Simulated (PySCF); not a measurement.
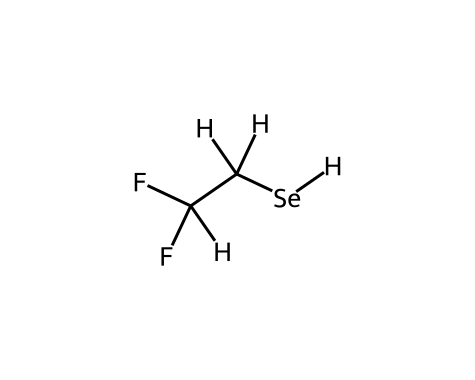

Structural formula above. The geometry was computed by an optimisation with PBE0-D3(BJ)/def2-SVP. No frequency run is at hand to confirm it as a minimum.

What does the molecule look like in three dimensions?

Formula C2H4F2Se. SMILES: `FC(F)C[SeH]`. It has no ring. Among its groups: C–F bond. This geometry has C1 symmetry. Coordination: 2 C tetrahedral; 1 Se bent.

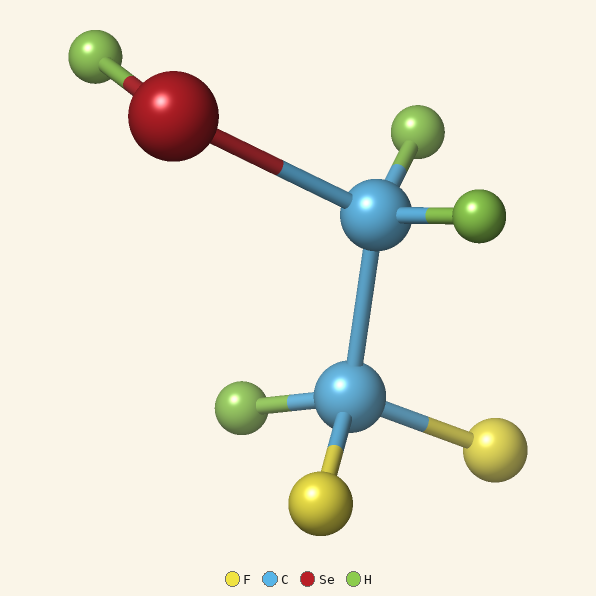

Cost: the PBE0-D3(BJ)/def2-SVP geometry optimisation behind this (9 atoms in its input) took 20 s on one thread of Intel Xeon Platinum 8488C, with a peak memory of 0.45 GiB. The host was shared with other jobs, which can slow a run.
